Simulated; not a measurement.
# Br on Ni(111): change of the work function, part 3 of 4

How does Br on the fcc site change the work function of Ni(111) as the layer fills?

Plane-wave DFT, PBE, built-in PAW.

So far, work function, upper face (eV): step 2 (the clean slab) 5.07.

## 3. The covered slab, k-mesh 4×4×1, coverage 0.111 ML (continued)

Running mean over 2.032 Å of the planar mean; the ramp of the sawtooth is left out. The electron's electrostatic potential energy less the Fermi level by z:

| z (Å) | electron's electrostatic potential energy less the Fermi level (eV) |
| --- | --- |
| 4 | 5.08 |
| 5 | 5.08 |
| 6 | 5.03 |
| 7 | 4.39 |
| 8 | -3.18 |
| 9 | -10.1 |
| 10 | -10.3 |
| 11 | -10.4 |
| 12 | -10.5 |
| 13 | -10.4 |
| 14 | -10.6 |
| 15 | -10.2 |
| 16 | -5.18 |
| 17 | 2.03 |
| 18 | 3.63 |
| 19 | 4.76 |
| 20 | 4.84 |
| 21 | 4.84 |
| 22 | 4.84 |
| 23 | 4.84 |

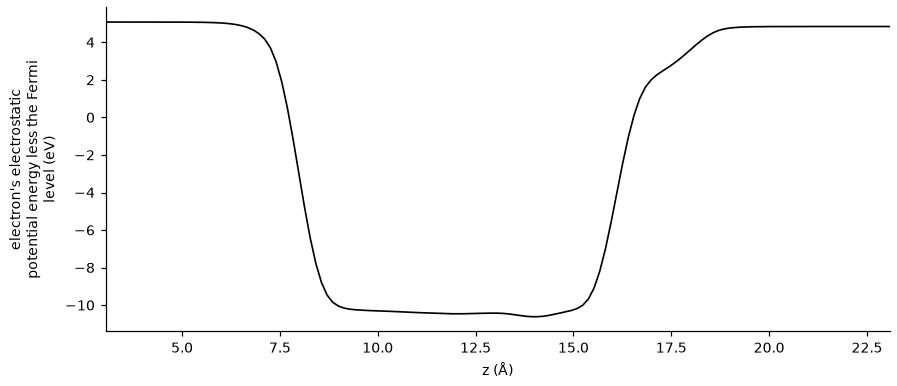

Electron's electrostatic potential energy less the Fermi level, plotted against z.

Site moment by element, in μB:

| element | atoms | mean | spread (r.m.s.) | least | largest |
| --- | --- | --- | --- | --- | --- |
| Ni | 36 | 0.705 | 0.028 | 0.629 | 0.740 |
| Br | 1 | 0.052 | 0.000 | 0.052 | 0.052 |

The atoms farthest from the mean of their element:

| atom | x, y, z (Å) | site moment (μB) |
| --- | --- | --- |
| Ni16 | 2.53, -0.02, 15.11 | 0.629 |
| Ni4 | -0.04, -0.02, 15.11 | 0.629 |
| Ni8 | 1.24, 2.20, 15.11 | 0.629 |
| Ni34 | 8.71, 5.03, 11.03 | 0.667 |
| Ni28 | 4.98, 0.00, 15.05 | 0.740 |
| Ni36 | 7.47, 4.31, 15.05 | 0.740 |
| Ni12 | 2.49, 4.31, 15.05 | 0.740 |
| Ni11 | 4.98, 5.75, 13.06 | 0.726 |

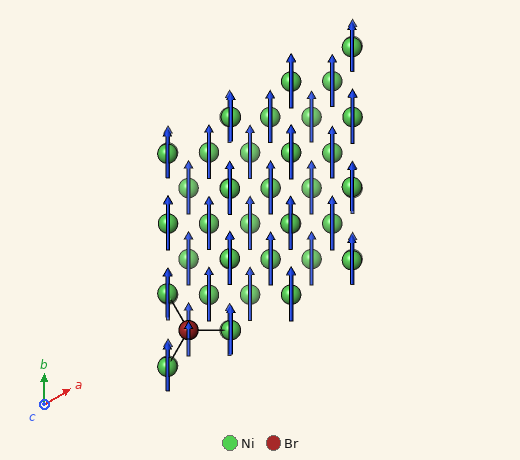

Site moment as arrows, the longest 0.740 μB. Up and down stand for the sign. Arrows give size and sign along the axis of quantisation, drawn up and down the page. Each arrow also spans its atom, so small moments look longer than they are. Bonds to atoms that aren't drawn are left out. Some periodic images of atoms are drawn too.

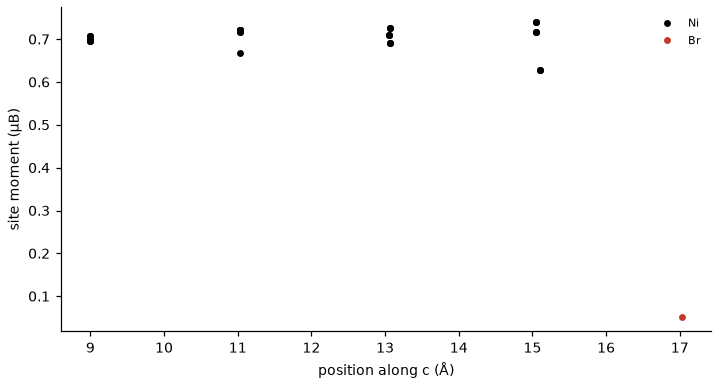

Site moment along the cell.

The relaxation took 4 steps and lowered the energy by 0.093 eV; the largest force on the free atoms ends at 0.0051 eV/Å.

The covered face has 4.84 eV, -0.23 eV against the clean one; the bare back face has moved by -0.00 eV, a measure of how thin the slab is.

## 4. The covered slab, k-mesh 6×6×1, coverage 0.25 ML

System of this step: Br/Ni(111). The cell holds 17 atoms: 16 Ni and 1 Br. Its edges and angles: a = 4.978 Å, b = 4.978 Å, c = 26.125 Å, α = 90.0°, β = 90.0°, γ = 60.0°. Vacuum lies along c.

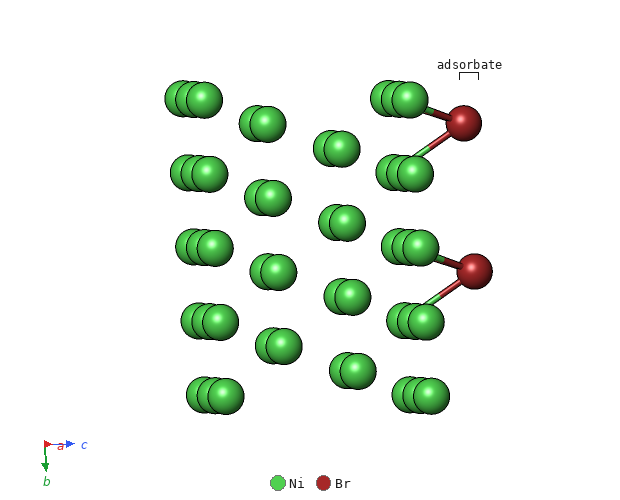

The cell of this step (nickel green, bromine red). Bonds to atoms that aren't drawn are left out. 1×2×1 cells are drawn. Some periodic images of atoms are drawn too.

Another coverage, to see how the dipoles act on each other as their distance changes.

input.yaml

```yaml
crystal:
  lattice:
    - [4.9780317395, 0.0, 0.0]
    - [2.4890158698, 4.3111019473, 0.0]
    - [0.0, 0.0, 26.1247876544]
  atoms:
    - { symbol: Ni, position: [0.0, 0.0, 0.3445004078], spin: 0.7 }
    - { symbol: Ni, position: [0.1666666667, 0.1666666667, 0.4222913921], spin: 0.72 }
    - { symbol: Ni, position: [0.3333333333, 0.3333333333, 0.4998236711], spin: 0.72 }
    - { symbol: Ni, position: [0.0, 0.0, 0.5765775566], spin: 0.7 }
    - { symbol: Ni, position: [0.0, 0.5, 0.3445004078], spin: 0.7 }
    - { symbol: Ni, position: [0.1666666667, 0.6666666667, 0.4222913921], spin: 0.72 }
    - { symbol: Ni, position: [0.3333333333, 0.8333333333, 0.4998236711], spin: 0.72 }
    - { symbol: Ni, position: [0.0, 0.5, 0.5765775566], spin: 0.7 }
    - { symbol: Ni, position: [0.5, 0.0, 0.3445004078], spin: 0.7 }
    - { symbol: Ni, position: [0.6666666667, 0.1666666667, 0.4222913921], spin: 0.72 }
    - { symbol: Ni, position: [0.8333333333, 0.3333333333, 0.4998236711], spin: 0.72 }
    - { symbol: Ni, position: [0.5, 0.0, 0.5765775566], spin: 0.7 }
    - { symbol: Ni, position: [0.5, 0.5, 0.3445004078], spin: 0.7 }
    - { symbol: Ni, position: [0.6666666667, 0.6666666667, 0.4222913921], spin: 0.72 }
    - { symbol: Ni, position: [0.8333333333, 0.8333333333, 0.4998236711], spin: 0.72 }
    - { symbol: Ni, position: [0.5, 0.5, 0.5765775566], spin: 0.7 }
    - { symbol: Br, position: [0.1666666667, 0.1666666667, 0.6554995922] }
magnetization:
  spin_polarized: true
kpoints:
  mp_grid: { grid: [6, 6, 1] }
hamiltonian:
  xc: pbe
scf:
  occupations: { method: fermi_dirac, width: 0.1 }
  convergence: { dr2_threshold: 1.0e-08 }
efield:
  axis: 3
  dipole_correction: true
  ramp_position: 0.97
  ramp_width: 0.06
relax:
  f_tol: 0.02
  max_steps: 60
  constraints: [{ sites: [0, 1, 4, 5, 8, 9, 12, 13] }]
output:
  dos: { projected: true, e_range: [-8, 4] }
  write_potential: true
  write_density: true
  volumetric_format: npy
  elf: true
```

On the command line:

```console
$ dft run input.yaml --threads 4 --pin off --max-ram 16384MiB --backend cpu --events-out ev --progress --plain --runs-dir out
```

Numbers of over 12 decimals in the logs are rounded to 6 here.

Output:

```text
[...]
Crystal: 17 atoms, lattice volume = 560.659 Å³
Basis set: ecut = 420 eV, 10941 PW (Γ), exchange–correlation on 72×72×360 points (8 copies of the dense FFT grid, shifted against one another)
Bands: 184, of which v1, the nominal top of the filled ones, is band 148 counted from 1 (147 counted from 0)
Symmetry: 6 space group operations
k-points: 7 of 36 (time reversal used)
[...]
Starting moments: Σ|m| = 11.36 μB on 16 of 17 sites
[...]
SCF iter   1: F=—  HF=-96200.196297 eV  |F-HF|=—  |Δ(HF+E_count)|=         —  Δρ=2.66e-2 (↑1.15e-2 ↓2.66e-2)  dr2=2.03e1  dr2_m=9.02e-1  M=11.889 μB ∫|m|=12.508 μB  β_m=1.00  ethr=3.10e-3  p=-0.000 e·Å  D=-3.45e-7 V/Å  ΔV_dip=0.00 eV  dr2_dipole=1.96e0  V_vac-E_F(+/−)=7.13/7.13 eV  ⟨swp⟩=9.0  Hψ=12802  notcnv=0  defer=194
[...]
SCF iter  18: F=-96215.661852 eV  HF=-96215.661852 eV  |F-HF|=1.89e-9  |Δ(HF+E_count)|=  3.64e-10  Δρ=3.89e-7 (↑2.02e-7 ↓3.89e-7)  dr2=1.60e-9  dr2_m=6.82e-11  M=10.651 μB ∫|m|=12.249 μB  ethr=1.50e-12  p=0.018 e·Å  D=5.92e-3 V/Å  ΔV_dip=-0.15 eV  dr2_dipole=1.67e-10  V_vac-E_F(+/−)=4.92/5.08 eV  ⟨swp⟩=14.7  Hψ=20367  notcnv=0
SCF 1 converged in 18 iterations: F = -96215.661852 eV  dr2 = 1.60e-9
[...]
relax step   1: F+E_penalty+E_count = -96215.66185201 eV  Δ(F+E_penalty+E_count) = +0.000e0 eV  max|allowed force component| = 5.541e-1 eV/Å  Δτ_max = 0.0000 Å  (18 SCF iters, accepted)
[...]
SCF iter  13: F=-96215.697666 eV  HF=-96215.697666 eV  |F-HF|=4.80e-10  |Δ(HF+E_count)|=   4.15e-9  Δρ=7.32e-7 (↑2.56e-7 ↓7.32e-7)  dr2=5.50e-9  dr2_m=4.70e-10  M=10.605 μB ∫|m|=12.199 μB  ethr=1.00e-12  p=0.031 e·Å  D=9.90e-3 V/Å  ΔV_dip=-0.26 eV  dr2_dipole=5.50e-10  V_vac-E_F(+/−)=4.82/5.08 eV  ⟨swp⟩=11.4  Hψ=18596  notcnv=0
SCF 2 converged in 13 iterations: F = -96215.697666 eV  dr2 = 5.50e-9
relax step   2: F+E_penalty+E_count = -96215.69766563 eV  Δ(F+E_penalty+E_count) = -3.581e-2 eV  max|allowed force component| = 3.144e-1 eV/Å  Δτ_max = 0.0443 Å  (13 SCF iters, accepted)
SCF iter   1: F=—  HF=-96215.728234 eV  |F-HF|=—  |Δ(HF+E_count)|=         —  Δρ=1.98e-3 (↑1.40e-3 ↓1.98e-3)  dr2=5.30e-2  dr2_m=5.83e-3  M=10.571 μB ∫|m|=12.161 μB  β_m=1.00  ethr=2.49e-4  p=0.031 e·Å  D=9.90e-3 V/Å  ΔV_dip=-0.26 eV  dr2_dipole=1.17e-2  V_vac-E_F(+/−)=4.80/5.06 eV  ⟨swp⟩=4.3  Hψ=6650  notcnv=0  defer=262
[...]
SCF iter  14: F=-96215.724601 eV  HF=-96215.724601 eV  |F-HF|=1.79e-9  |Δ(HF+E_count)|=   1.12e-9  Δρ=7.11e-7 (↑3.35e-7 ↓7.11e-7)  dr2=4.75e-9  dr2_m=5.59e-10  M=10.551 μB ∫|m|=12.140 μB  ethr=1.53e-12  p=0.044 e·Å  D=1.42e-2 V/Å  ΔV_dip=-0.37 eV  dr2_dipole=4.54e-10  V_vac-E_F(+/−)=4.70/5.08 eV  ⟨swp⟩=11.8  Hψ=18240  notcnv=0
SCF 3 converged in 14 iterations: F = -96215.724601 eV  dr2 = 4.75e-9
relax step   3: F+E_penalty+E_count = -96215.72460052 eV  Δ(F+E_penalty+E_count) = -2.693e-2 eV  max|allowed force component| = 3.126e-2 eV/Å  Δτ_max = 0.0469 Å  (14 SCF iters, accepted)
SCF iter   1: F=—  HF=-96215.725122 eV  |F-HF|=—  |Δ(HF+E_count)|=         —  Δρ=1.63e-4 (↑1.33e-4 ↓1.63e-4)  dr2=4.54e-4  dr2_m=2.70e-5  M=10.552 μB ∫|m|=12.141 μB  β_m=1.00  ethr=1.31e-6  p=0.044 e·Å  D=1.42e-2 V/Å  ΔV_dip=-0.37 eV  dr2_dipole=2.96e-5  V_vac-E_F(+/−)=4.71/5.08 eV  ⟨swp⟩=3.0  Hψ=4703  notcnv=0  defer=208
[...]
SCF iter  13: F=-96215.724781 eV  HF=-96215.724781 eV  |F-HF|=4.76e-9  |Δ(HF+E_count)|=   1.05e-9  Δρ=3.59e-7 (↑5.28e-8 ↓3.59e-7)  dr2=3.14e-9  dr2_m=1.36e-10  M=10.553 μB ∫|m|=12.143 μB  ethr=1.00e-12  p=0.044 e·Å  D=1.41e-2 V/Å  ΔV_dip=-0.37 eV  dr2_dipole=8.67e-10  V_vac-E_F(+/−)=4.71/5.08 eV  ⟨swp⟩=9.5  Hψ=15144  notcnv=0
SCF 4 converged in 13 iterations: F = -96215.724781 eV  dr2 = 3.14e-9
relax step   4: F+E_penalty+E_count = -96215.72478051 eV  Δ(F+E_penalty+E_count) = -1.800e-4 eV  max|allowed force component| = 9.162e-3 eV/Å  Δτ_max = 0.0038 Å  (13 SCF iters, accepted)
[...]
SCF converged after 13 iterations
Magnetization: 10.5534 μB (152.7767 up, 142.2233 down)
Absolute magnetization: 12.1549 μB (∫|ρ↑−ρ↓|, with the PAW one-centre terms)
[...]
Per-site moments (μB) at R_I (Å): [(0.697386, 1.026719), (0.711074, 1.019675), (0.722201, 1.002608), (0.669905, 1.002237), (0.697386, 1.026719), (0.713573, 1.021190), (0.722201, 1.002608), (0.669905, 1.002237), (0.697386, 1.026719), (0.713573, 1.021190), (0.722201, 1.002608), (0.669905, 1.002237), (0.701999, 1.026719), (0.713573, 1.021190), (0.609497, 1.006774), (0.727609, 1.002608), (0.048956, 1.002237)]
Free energy (F): -96215.724781 eV
[...]
Internal energy: -96214.798790 eV  (E = F + TS)
E sigma→0 (E₀):  -96215.261785 eV
Entropy (-TS):   -0.925990 eV (-54.470 meV/atom)
Fermi energy:    2.807043 eV
Dipole field:    D = 0.014138 V/Å  (p = 0.043806 e·Å, saw-weighted, corrected)
Work function:   Φ+ = 4.7073 eV   Φ− = 5.0767 eV
[...]
--- Forces (eV/Å), atoms counted from 1 ---
  atom   1  Ni    -0.00821304    -0.00474180     0.15082446
  atom   2  Ni    -0.00000000    -0.00000000    -0.16781209
  atom   3  Ni     0.00506032     0.00292158    -0.00154184
  atom   4  Ni    -0.00619901    -0.00357900    -0.00320755
  atom   5  Ni     0.00000000     0.00948360     0.15082446
  atom   6  Ni    -0.04446073     0.02566941    -0.13353962
  atom   7  Ni    -0.00000000    -0.00584316    -0.00154184
  atom   8  Ni     0.00000000     0.00715800    -0.00320755
  atom   9  Ni     0.00821304    -0.00474180     0.15082446
  atom  10  Ni    -0.00000000    -0.05133883    -0.13353962
  atom  11  Ni    -0.00506032     0.00292158    -0.00154184
  atom  12  Ni     0.00619901    -0.00357900    -0.00320755
  atom  13  Ni     0.00000000    -0.00000000     0.12426081
  atom  14  Ni     0.04446073     0.02566941    -0.13353962
  atom  15  Ni     0.00000000    -0.00000000     0.00155674
  atom  16  Ni    -0.00000000     0.00000000    -0.00479964
  atom  17  Br    -0.00000000     0.00000000     0.00916210
  max |Σ_I F_I| component: 2.57e-5 eV/Å
--- Band table (eV; the first three rows and the last of 14) ---
  k-point 0 ↑: bands = [... 144 lower, 2.2500, 2.3296, 2.3591, 2.3591, 2.4056, 2.4056, 2.4091, 2.5425, ... 32 higher]
  k-point 1 ↑: bands = [... 144 lower, 2.2102, 2.2150, 2.2408, 2.2504, 2.2782, 2.2936, 2.3019, 2.5393, ... 32 higher]
  k-point 2 ↑: bands = [... 144 lower, 2.1110, 2.1572, 2.1662, 2.1859, 2.1944, 2.2148, 2.2678, 2.2692, ... 32 higher]
  k-point 6 ↓: bands = [... 144 lower, 2.8011, 2.8090, 2.8097, 2.8713, 2.8716, 2.8744, 2.8951, 2.9338, ... 32 higher]
--- Relaxed structure (4 steps of the walk, 4 accepted, 0 SCFs on fresh bases) ---
  F+E_penalty+E_count = -96215.72478051 eV   max|allowed force component| = 9.162e-3 eV/Å
  atoms:
[...]
- { symbol: Ni, position: [0.166667, 0.166667, 0.422291] }
    - { symbol: Ni, position: [0.332845, 0.332845, 0.499395] }
    - { symbol: Ni, position: [-0.00243099, -0.00243099, 0.577760] }
    - { symbol: Ni, position: [0.0, 0.500000, 0.344500] }
    - { symbol: Ni, position: [0.166667, 0.666667, 0.422291] }
    - { symbol: Ni, position: [0.332845, 0.834311, 0.499395] }
    - { symbol: Ni, position: [-0.00243099, 0.504862, 0.577760] }
    - { symbol: Ni, position: [0.500000, -1.7959490104087922e-17, 0.344500] }
    - { symbol: Ni, position: [0.666667, 0.166667, 0.422291] }
    - { symbol: Ni, position: [0.834311, 0.332845, 0.499395] }
    - { symbol: Ni, position: [0.504862, -0.00243099, 0.577760] }
    - { symbol: Ni, position: [0.500000, 0.500000, 0.344500] }
    - { symbol: Ni, position: [0.666667, 0.666667, 0.422291] }
    - { symbol: Ni, position: [0.833333, 0.833333, 0.501669] }
    - { symbol: Ni, position: [0.500000, 0.500000, 0.574311] }
    - { symbol: Br, position: [0.166667, 0.166667, 0.652156] }
```

Wall time 6.1 min (4 threads of Arm Neoverse V1, shared host); peak memory 3 GiB.

Step by step:

| step | energy less that of the first step (eV) | largest force component (eV/Å) |
| --- | --- | --- |
| 1 | 0.0000 | 0.5541 |
| 2 | -0.0358 | 0.3144 |
| 3 | -0.0627 | 0.0313 |
| 4 | -0.0629 | 0.0092 |

The run keeps the 6 symmetry operations that it works with, so distortions that break them were not tested.

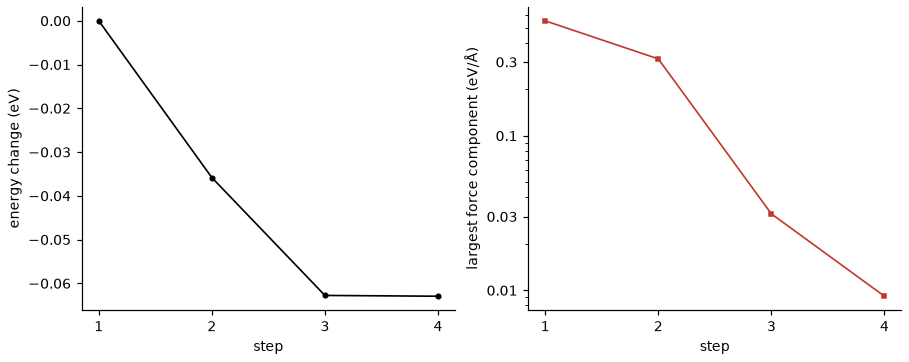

Energy and largest force along the relaxation.

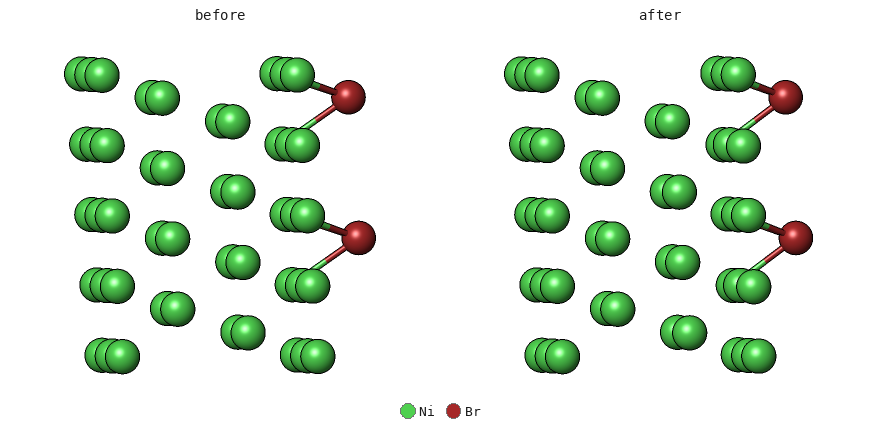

The structure before and after the relaxation, drawn at the same scale. Bonds to atoms that aren't drawn are left out.

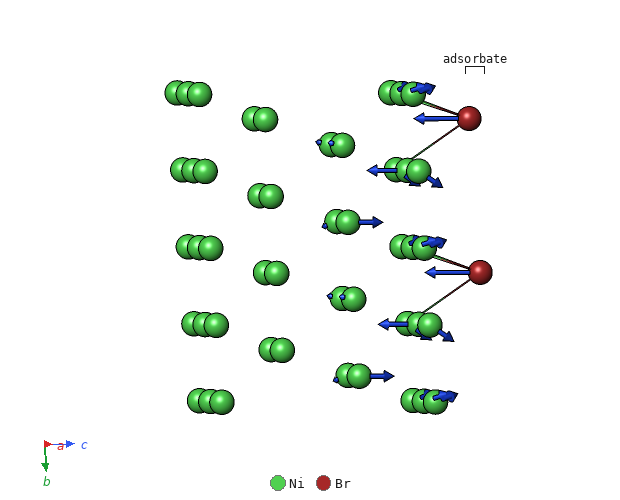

Displacements in the relaxation, exaggerated; the longest in the cell stands for 0.09 Å. Bonds to atoms that aren't drawn are left out. 1×2×1 cells are drawn. Some periodic images of atoms are drawn too.

The atoms that moved most (Å):

| atom | dx | dy | dz | length |
| --- | --- | --- | --- | --- |
| Br17 | 0.000 | 0.000 | -0.087 | 0.087 |
| Ni16 | 0.000 | 0.000 | -0.059 | 0.059 |
| Ni15 | 0.000 | 0.000 | 0.048 | 0.048 |
| Ni12 | 0.018 | -0.010 | 0.031 | 0.037 |
| Ni8 | 0.000 | 0.021 | 0.031 | 0.037 |
| Ni4 | -0.018 | -0.010 | 0.031 | 0.037 |
| Ni3 | -0.004 | -0.002 | -0.011 | 0.012 |
| Ni11 | 0.004 | -0.002 | -0.011 | 0.012 |

The relaxed structure:

```
Ni Br
1.0
     4.97803    0.00000    0.00000
     2.48902    4.31110    0.00000
     0.00000    0.00000   26.12479
Ni Br
16 1
Direct
  0.00000 0.00000 0.34450
  0.16667 0.16667 0.42229
  0.33284 0.33284 0.49940
  0.99757 0.99757 0.57776
  0.00000 0.50000 0.34450
  0.16667 0.66667 0.42229
  0.33284 0.83431 0.49940
  0.99757 0.50486 0.57776
  0.50000 0.00000 0.34450
  0.66667 0.16667 0.42229
  0.83431 0.33284 0.49940
  0.50486 0.99757 0.57776
  0.50000 0.50000 0.34450
  0.66667 0.66667 0.42229
  0.83333 0.83333 0.50167
  0.50000 0.50000 0.57431
  0.16667 0.16667 0.65216
```

This step gave:

| Quantity | Value |
| --- | --- |
| energy at zero smearing | -96215.2618 eV |
| total moment | 10.55 μB |
| work function, upper face | 4.707 eV |
| work function, lower face | 5.077 eV |
| dipole along the normal | 0.04381 e·Å |
| step between the vacuum levels | -0.3694 eV |

The density of states has structure finer than the step of the table below, so its rows give means over 0.5 eV, whole bins alone (the curve runs from -8 to 1.98 eV). Peaks (eV: height): total -2.08: 68.9, -1.68: 57.3, -1.62: 75.3, -1.35: 59.5, -0.96: 64.4, -0.81: 74.9, -0.69: 76.2; up -2.74: 30.5, -2.23: 40.6, -2.08: 41.9, -1.62: 39.0, -1.02: 35.8, -0.81: 47.7, -0.66: 49.0; down -1.62: 36.2, -1.53: 36.2, -0.96: 43.9, -0.69: 34.2, -0.03: 34.8, 0.09: 42.4, 0.24: 35.2.

The density of states by energy, zero at the Fermi level; means over each step; values in states/eV a cell:

| energy (eV) | total | up | down |
| --- | --- | --- | --- |
| -7.5 | 1.08 | 0.532 | 0.552 |
| -7.0 | 2.33 | 1.17 | 1.15 |
| -6.5 | 2.02 | 1.02 | 0.991 |
| -6.0 | 3.64 | 2.07 | 1.57 |
| -5.5 | 3.90 | 1.95 | 1.94 |
| -5.0 | 7.50 | 4.20 | 3.30 |
| -4.5 | 13.4 | 8.40 | 5.00 |
| -4.0 | 19.8 | 13.0 | 6.79 |
| -3.5 | 24.7 | 14.3 | 10.4 |
| -3.0 | 25.7 | 12.7 | 13.0 |
| -2.5 | 36.9 | 22.9 | 14.1 |
| -2.0 | 39.9 | 22.9 | 17.0 |
| -1.5 | 48.8 | 22.0 | 26.9 |
| -1.0 | 46.7 | 27.3 | 19.4 |
| -0.5 | 40.9 | 19.4 | 21.6 |
| 0.0 | 28.3 | 2.53 | 25.8 |
| 0.5 | 10.8 | 2.97 | 7.81 |
| 1.0 | 5.65 | 2.34 | 3.30 |
| 1.5 | 5.70 | 2.94 | 2.75 |

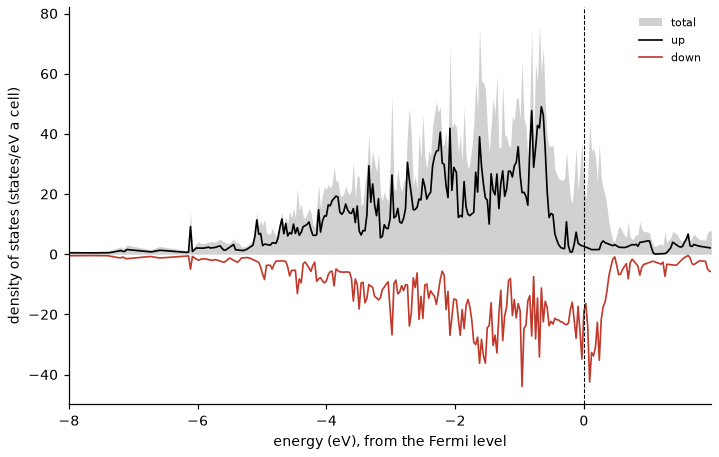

Density of states against energy. Down spins are drawn negative.

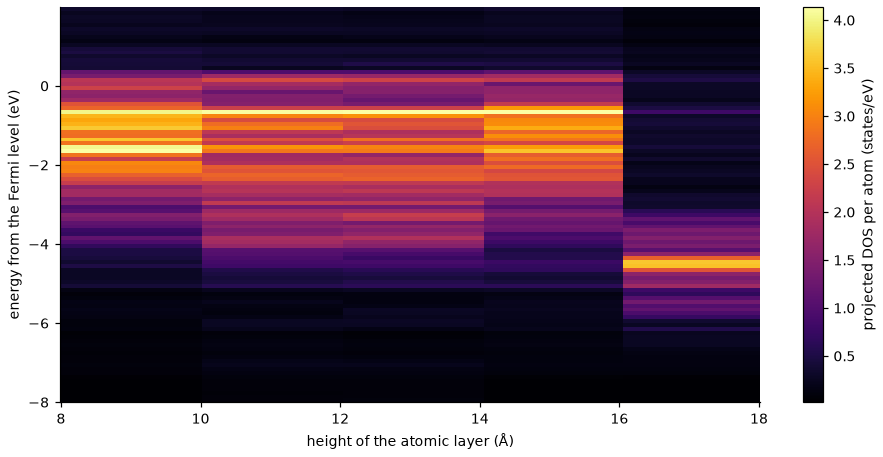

Projected DOS per atom over height of the atomic layer and energy from the Fermi level. Layers: Ni4 Ni4 Ni4 Ni4 Br from below.

(Part 3 of 4 ends here.)

[Logs are printed without paths, hosts, clocks, repeated set-up lines and the standing remarks that a program may print on its own settings, such as how far it seeks lower states.]

[Hosts, paths, dates, database ids (printed as entryN), source tags and the programs' standing remarks are cut or masked in the printed files.]

[Maps of the electrostatic potential energy from the program leave out the sawtooth potential of an applied field or a dipole correction, so their vacuum need not be flat; planar profiles and work functions include it.]
